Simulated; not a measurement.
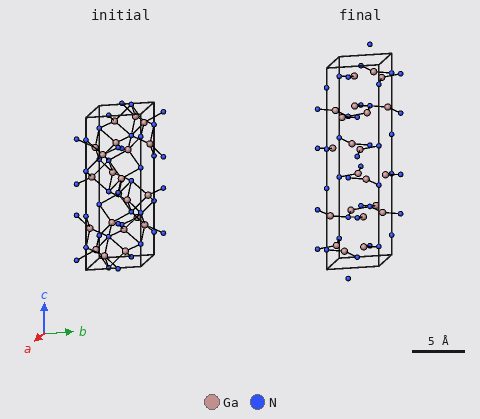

The structure of solid Ga$_{3}$N$_{2}$ (built on the corundum_167 type) (coarse preliminary run) before (left) and after (right) a relaxation, at one scale.

A ball-and-stick model of the conventional cell (3 times the calculation's cell), seen slightly off an axis. Lengths and directions refer to the drawn axes.

Case: anti-corundum type (R-3c, No. 167).

Computed with an electronic-structure code, DFT PBE, scalar-relativistic, plane waves, PAW. Settings: plane-wave cutoff 420 eV; k-point mesh 6 × 6 × 6; occupations gaussian; smearing width 0.1 eV; no spin polarisation; cell and atoms relaxed; force threshold 0.04 eV/Å; at most 70 steps.

Q: Summarise the run.

A: The energy falls by 260 meV per atom in 15 accepted moves (19 points after the start). The largest force component goes from 0.47 to 0.018 eV/Å. The pressure goes from 0.36 to −0.06 GPa. The line search rejected the trial step at point 10 of the run, counted from 0. The SCF was repeated 3 times at an unchanged geometry on a basis and grid sized afresh for the cell, which shifted the energy by 25.5 meV per atom at most. The largest moves relative to the cell, 1.01 Å, are those of N atoms. Largest moves by element: N 1.01 Å, Ga 0.05 Å. Cell: a = b 5.568 → 5.323 Å (−4.4 %), c 15.202 → 20.083 Å (+32.1 %). Volume +20.7 %. Among the contacts that change: Ga–N 2.307 → 3.442 Å, Ga–N 2.170 → 1.903 Å. Near contacts open: Ga–N (2.31 → 3.44 Å). Among the angles between lasting bonds that change: Ga–N–Ga 101.2° → 117.8°, N–Ga–N 120.4° → 110.5°. The space group stays R-3c (No. 167). The run took 3.1 min on 1 thread of Intel(R) Xeon(R) 6975P-C (Granite Rapids) (shared host), peak memory 0.65 GiB.
